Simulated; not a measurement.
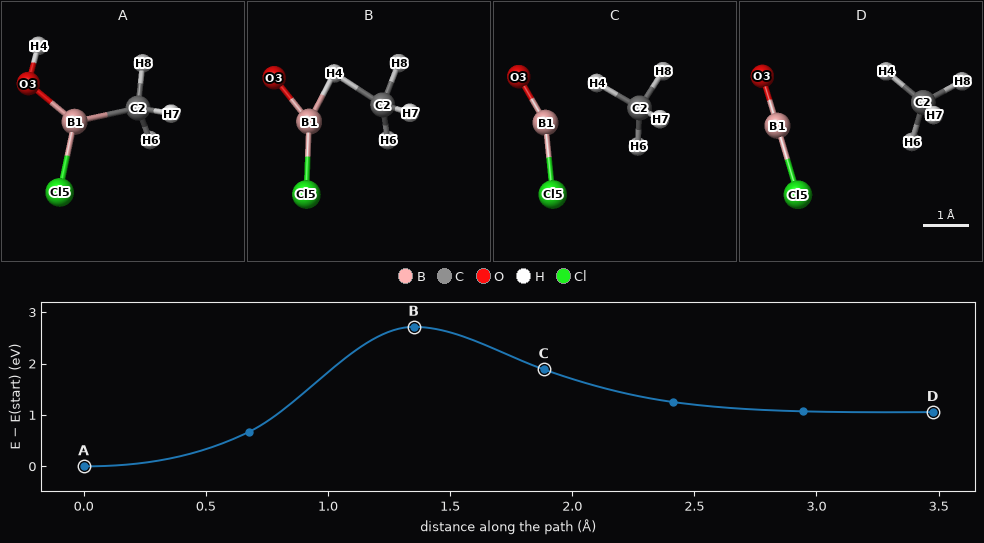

A search for the minimum-energy path of CH$_{4}$BClO by the nudged elastic band. Images are numbered from 0 (start) to 6 (end). Frames A to D are images 0, 2, 3, 6. Style: ball-and-stick. Shown at a tilt.

Level of theory: RKS PBE0-D4/def2-SVP. Set-up: 5 movable images; climbing image.

### What happens along the path, and what is the barrier?

The highest point, image 2, lies 2.72 eV above the start and 1.66 eV above the end; the end is at +1.06 eV relative to the start. Breaking: B1–C2 (1.56 → 1.82 at the top → 3.54 Å), O3–H4 (0.96 → 1.43 at the top → 2.93 Å). Forming: C2–H4 (2.65 → 1.30 at the top → 1.09 Å). The band converged in 19 iterations. The largest component of the band force went from 4.3 to 0.046 eV/Å. The climbing image converged on the top of the path. Its curvatures weren't checked. The largest force component is 0.20 eV/Å at the start and 0.22 eV/Å at the end; unless such forces sit on atoms held in place, that end is no minimum, and the barrier measured from it can be far off.

The run behind this (8 atoms in its input) took 1.7 min (wall time) on 2 threads of Intel Xeon 6975P-C. Command: `dft run in.yaml --threads 2 --pin off --events-out ev --progress --plain --max-ram 4352MiB`. The host was shared, and the program was a development build.
